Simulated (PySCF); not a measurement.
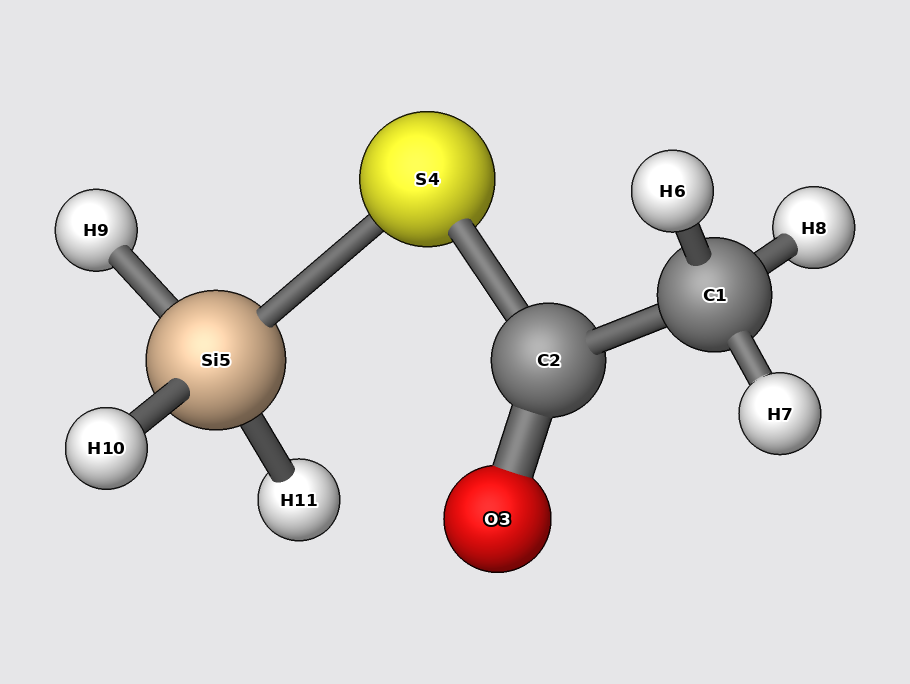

The thickness of each stick grows with its Mayer bond order. The computed structure is the end point of a PBE0-D3(BJ)/def2-SVP optimisation. No frequency run is at hand to confirm it as a minimum. Method: PBE0/6-31G (PySCF 2.14.0).

### Which bond has the highest Mayer bond order?

C2–O3, 1.73, at a length of 1.204 Å.

### Which bond has the lowest Mayer bond order?

S4–Si5, 0.79, at 2.170 Å.

List the Mayer bond orders of C1–C2, C1–H6, C1–H7, C1–H8, C2–O3, C2–S4, S4–Si5, Si5–H9, Si5–H10, Si5–H11. Atoms whose distances differ by more than 0.02 Å in this geometry are listed apart.

```
   bond  Mayer order  length (Å)
  C1–C2         0.92       1.502
  C1–H6         0.92       1.100
  C1–H7         0.93       1.097
  C1–H8         0.92       1.100
  C2–O3         1.73       1.204
  C2–S4         0.99       1.797
 S4–Si5         0.79       2.170
 Si5–H9         0.92       1.492
Si5–H10         0.92       1.487
Si5–H11         0.92       1.487
```

The PBE0/6-31G NMR shielding run behind this (11 atoms in its input) took 5.2 s of wall time on one thread of Intel Xeon Platinum 8488C, with a peak memory of 0.53 GiB. The host was shared, so the time is rough.
